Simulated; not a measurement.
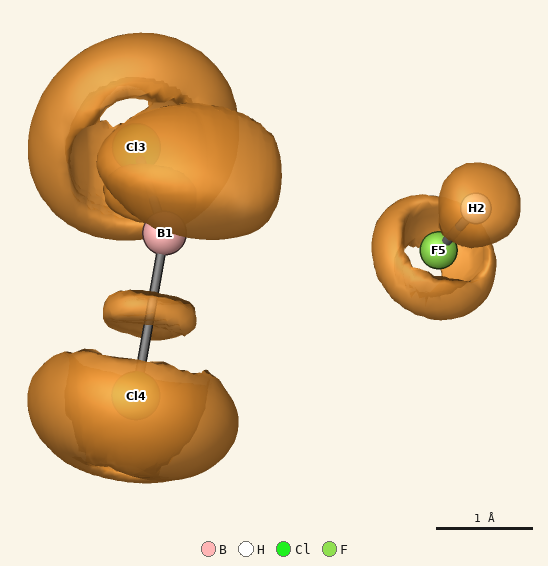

Figure 1: BCl₂···HF (doublet). Isosurface of the electron localisation function at 0.85 (orange), seen at a tilt. Only the valence region is drawn (cores and ρ < 0.01 e/Å³ removed).

Method: UHF/def2-SVP.

```xyz
5

B    -0.0011    0.4302   -0.6091
H     0.0003    0.4349    2.6902
Cl    1.5400   -0.2706   -1.0112
Cl   -1.5361   -0.2810   -1.0162
F    -0.0030   -0.3135    2.1863
```

Question: Identify the bonds, lone pairs and shells in this picture.

Answer: At this value the surface marks out two regions between bonded B–Cl atoms (shared pairs), one region around a hydrogen nucleus, two rings or bowls of non-bonding electrons around Cl, one lobe on B, pointing away from the bonds (non-bonding electrons) and one region wrapped around F (its lone pairs, merged into a ring or cap).

Values along some short contacts:
B1···F5 (2.89 Å): the ELF dips to about 0 between them. B–Cl (1.74 Å): the ELF peaks at about 0.95 between the atoms: a polar covalent bond.

Run time: the run behind this (5 atoms in its input) took 53 s on one thread of Arm Neoverse V1, with a peak memory of 0.14 GiB. The host was shared, so the time is rough. The program was a development build.
